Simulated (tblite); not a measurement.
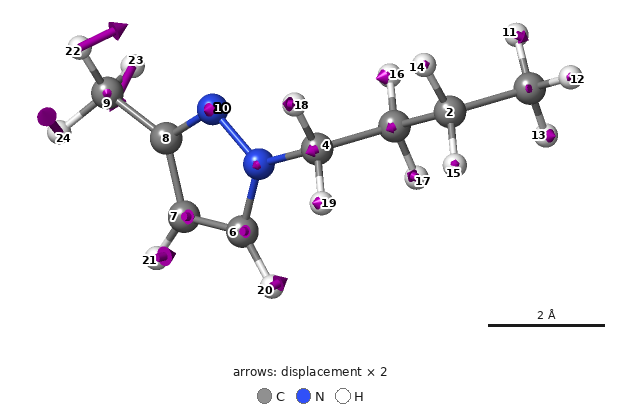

A relaxation of C₈H₁₄N₂. The starting structure is drawn; purple arrows show the displacements, 2 times their true length. The two geometries are superimposed by the best rigid fit.

The picture is a ball-and-stick view, seen at a tilt.

Computed with GFN2-xTB geometry optimisation, gas phase in tblite. 

### Which element moves most?

Hydrogen: up to 0.54 Å, against 0.14 Å for carbon.

### What did the optimiser do to the structure, and how much energy did it gain?

The largest move after the best rigid fit is that of an H atom, 0.54 Å. Largest moves by element: H 0.54 Å, C 0.14 Å, N 0.12 Å. Some distances before and after: C–H 1.132 → 1.088 Å, C–C 1.492 → 1.526 Å, C–H 1.098 → 1.072 Å, C–N 1.454 → 1.436 Å. Among the angles between lasting bonds that change: C–C–H 102.9° → 110.5°, H–C–H 115.7° → 108.4°, C–C–H 104.9° → 110.5°. Groups turn about C–C by about 35°. After 120 geometry steps the energy has fallen by 0.453 eV.
